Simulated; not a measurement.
# Calculations on C3H6N2O

Part 1: Relaxation

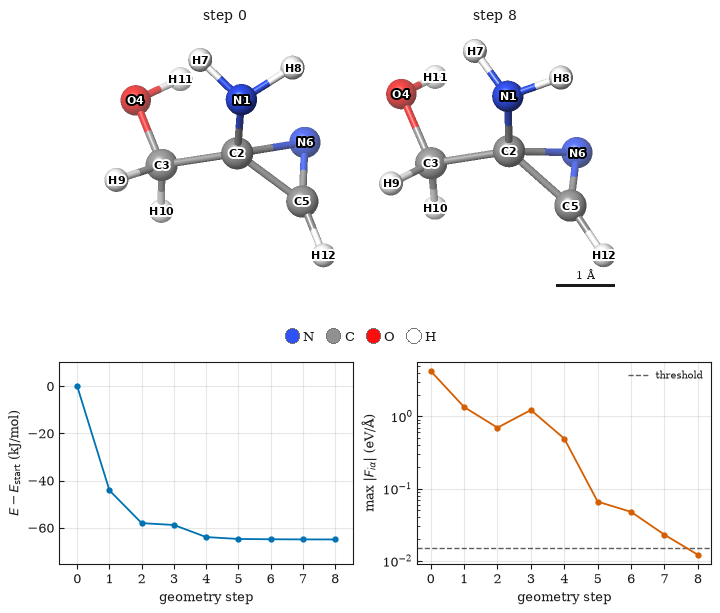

First and last geometry of a relaxation of C$_{3}$H$_{6}$N$_{2}$O, with the history of the run. A ball-and-stick model, seen at a tilt.

The run was meant to prepare an end point of a later path (inversion) calculation, from a guessed geometry; whether the relaxed structure still is that end point isn't judged here.

Level of theory: RKS PBE0-D4/def2-SVP.

The input:
```yaml
crystal:
  periodic: [false, false, false]
  atoms:
    - { symbol: "N", position_ang: [-0.1318, 1.3233, 0.8217] }
    - { symbol: C, position_ang: [0.164, 0.3323, -0.1714] }
    - { symbol: C, position_ang: [0.5128, -1.0381, 0.2953] }
    - { symbol: O, position_ang: [-0.5011, -1.6159, 0.9685] }
    - { symbol: C, position_ang: [0.3197, 0.76, -1.5335] }
    - { symbol: "N", position_ang: [-0.8513, 0.401, -1.3064] }
    - { symbol: H, position_ang: [-0.4641, 0.9049, 1.6703] }
    - { symbol: H, position_ang: [-0.9855, 1.8509, 0.4609] }
    - { symbol: H, position_ang: [1.3809, -0.9705, 1.0608] }
    - { symbol: H, position_ang: [0.8421, -1.693, -0.4943] }
    - { symbol: H, position_ang: [-1.3409, -1.4863, 0.3889] }
    - { symbol: H, position_ang: [1.1321, 1.1762, -2.1267] }
basis:
  gaussian: { orbitals: def2-SVP }
hamiltonian:
  xc: pbe0
  dispersion: d4
relax:
  f_tol: 0.015
  max_steps: 40
```

Launched with:
```bash
dft run input.yaml --threads 2 --pin off --max-ram 3072MiB --backend cpu --events-out ev --progress --plain --runs-dir out
```

What do the curves and the structures tell?

Answer. It converged. The atom that moves furthest after the best rigid fit is H8 (0.38 Å). By element the largest moves are H 0.38 Å, N 0.19 Å, O 0.17 Å, C 0.12 Å. Among the contacts that change: O4–H11 1.029 → 0.965 Å, C3–O4 1.347 → 1.405 Å, C3–H9 1.159 → 1.102 Å, N1–H8 1.066 → 1.015 Å. Among the angles between lasting bonds that change: N6–C5–H12 155.7° → 137.8°, C2–C5–H12 135.4° → 152.7°, N1–C2–N6 110.3° → 119.4°. After 8 geometry steps the energy has fallen by 64.9 kJ/mol. The largest force component goes from 4.3 to 0.012 eV/Å.

| step | E − E(0), kJ/mol | largest force component, eV/Å |
| --- | --- | --- |
| 0 | 0.00 | 4.2545 |
| 1 | -44.12 | 1.3487 |
| 2 | -57.97 | 0.6977 |
| 3 | -58.76 | 1.2249 |
| 4 | -63.87 | 0.4926 |
| 5 | -64.69 | 0.0661 |
| 6 | -64.81 | 0.0477 |
| 7 | -64.87 | 0.0230 |
| 8 | -64.89 | 0.0122 |

Part 2: Relaxation

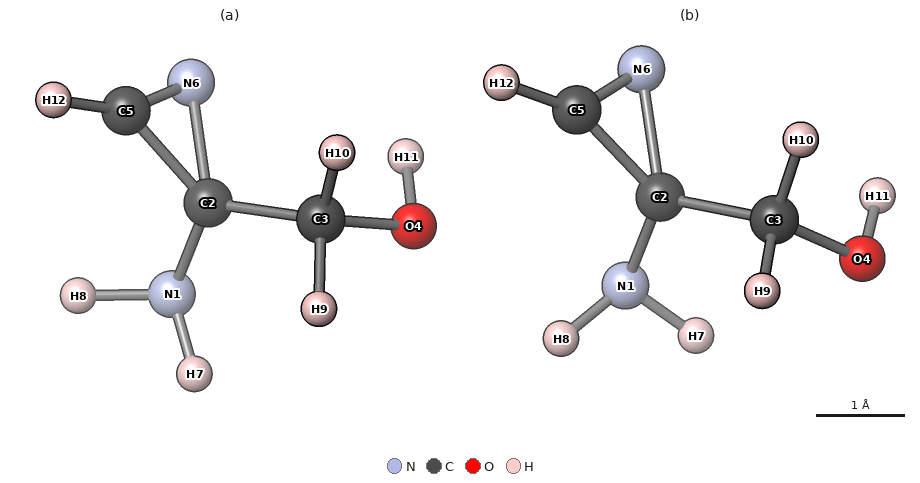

The structure of C$_{3}$H$_{6}$N$_{2}$O before (left) and after (right) a relaxation, at one scale.

The picture is a ball-and-stick view, seen at a tilt.

The run was meant to prepare an end point of a later path (inversion) calculation, from a guessed geometry; whether the relaxed structure still is that end point isn't judged here.

All numbers below come from RKS PBE0-D4/def2-SVP. (no spin polarisation; force threshold 0.015 eV/Å; at most 40 steps)

Q: What changed between the two?

A: The largest move after the best rigid fit is that of H7, 0.89 Å. Largest moves by element: H 0.89 Å, O 0.39 Å, N 0.27 Å, C 0.18 Å. Near-neighbour distances that change, for instance: O4–H11 1.029 → 0.965 Å, C3–O4 1.347 → 1.405 Å, C3–H9 1.159 → 1.103 Å, N1–H8 1.066 → 1.016 Å. Bond angles that change, for instance: N6–C5–H12 155.7° → 138.9°, C2–C5–H12 135.4° → 151.8°, C2–N1–H8 105.8° → 112.9°. Among other motions, torsion angles change about N1–C2 by about 45°, C2–C3 by about 20°. After 13 accepted moves (15 points after the start) the energy has fallen by 66.4 kJ/mol. The largest force component goes from 4.1 to 0.014 eV/Å. The line search rejected the trial steps at points 3, 8 of the run, counted from 0.

Part 3: Path

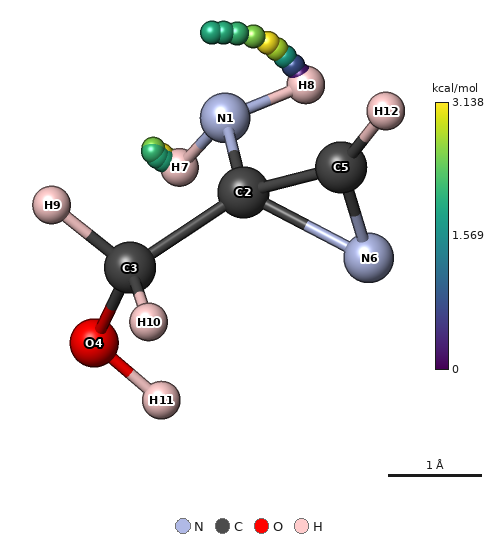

A nudged-elastic-band calculation for C$_{3}$H$_{6}$N$_{2}$O. Images are numbered from 0 (start) to 10 (end). The start is drawn whole; smaller spheres mark the moving atoms (H) in the later images, joined by lines and coloured by the energy of the image relative to the start. Style: ball-and-stick. Shown from a free direction.

Computed with an electronic-structure code, RKS PBE0-D4/def2-SVP. Set-up: 9 movable images; climbing image; force threshold 0.03 eV/Å; iteration limit 58; starting path through a guess of the saddle point.

**What moves, how far, and at what cost in energy?**

The motion is an umbrella inversion at N1. No bond forms or breaks between the ends. Bond angles that change up to the highest image, for instance: H7–N1–H8 109.4° → 119.4°, C2–N1–H8 112.7° → 121.9°. Forward barrier 3.14 kcal/mol, backward barrier 1.19 kcal/mol, with image 6 at the top; the reaction energy is +1.95 kcal/mol. The band converged in 11 iterations, with a climbing image at the top. At the top, the vibrational analysis gives one imaginary mode (483i cm⁻¹), as a transition state must have.

Wall-clock times: PBE0-D4/def2-SVP relaxation (2 runs, 12 atoms), 38 to 58 s each; PBE0-D4/def2-SVP vibrational analysis, 3 min; PBE0-D4/def2-SVP path search (12 atoms), 5.9 min. They ran on 2 threads of Intel Xeon at 2.8 GHz (Skylake/Cascade Lake). Each time covers all that its run computed. The hosts were shared, and the program was a development build.
